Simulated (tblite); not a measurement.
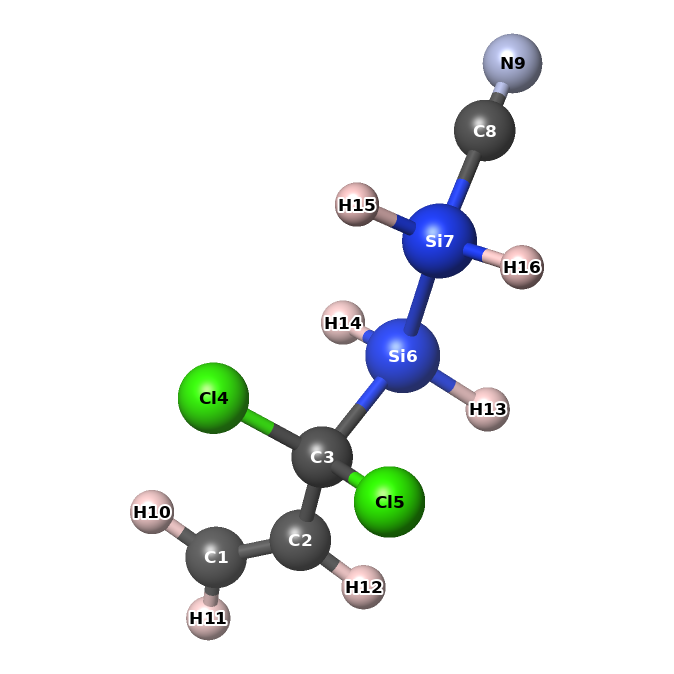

Atoms carry their numbers in the input. The computed structure is the end point of a GFN2-xTB optimisation. A GFN2-xTB frequency run at this geometry shows a minimum.

Give these bond angles: C2–C1–H10, C2–C1–H11, C2–C3–Cl4, C2–C3–Cl5, C2–C3–Si6, C3–Si6–Si7, C3–Si6–H13, Cl4–C3–Cl5, Cl5–C3–Si6, Si6–Si7–H16, Si7–Si6–H14, C8–Si7–H16.

```csv
angle,degrees
C2–C1–H10,122.3
C2–C1–H11,121.1
C2–C3–Cl4,112.6
C2–C3–Cl5,109.1
C2–C3–Si6,113.3
C3–Si6–Si7,107.3
C3–Si6–H13,104.3
Cl4–C3–Cl5,107.7
Cl5–C3–Si6,106.9
Si6–Si7–H16,115.2
Si7–Si6–H14,117.4
C8–Si7–H16,104.0
```

The GFN2-xTB harmonic vibrations run behind this (16 atoms in its input) took 0.71 s (wall time) on one thread of AMD EPYC 9R45, with a peak memory of 0.18 GiB. The host was shared, so the time is rough.
